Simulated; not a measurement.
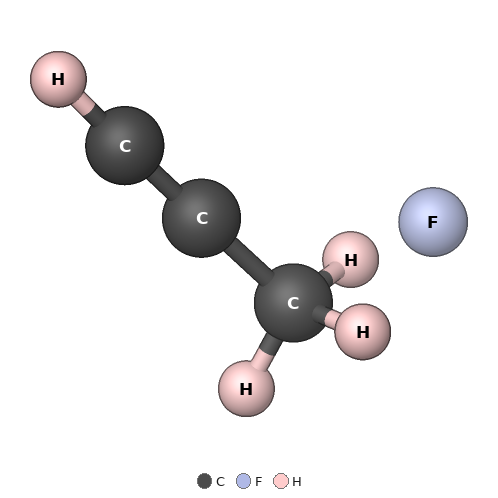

State: charge −1, singlet. Computed geometry: PBE0-D4/def2-TZVPD optimisation. No frequency run is at hand to confirm it as a minimum. Level of theory: RKS B3LYP-D4/def2-TZVPPD.

What is the dispersion correction?

−17.1 kJ/mol.

Cost: the B3LYP-D4/def2-TZVPPD run behind this (8 atoms in its input) took 3 s of wall time on 2 threads of Arm Neoverse V2. The host was shared, and the program was a development build.
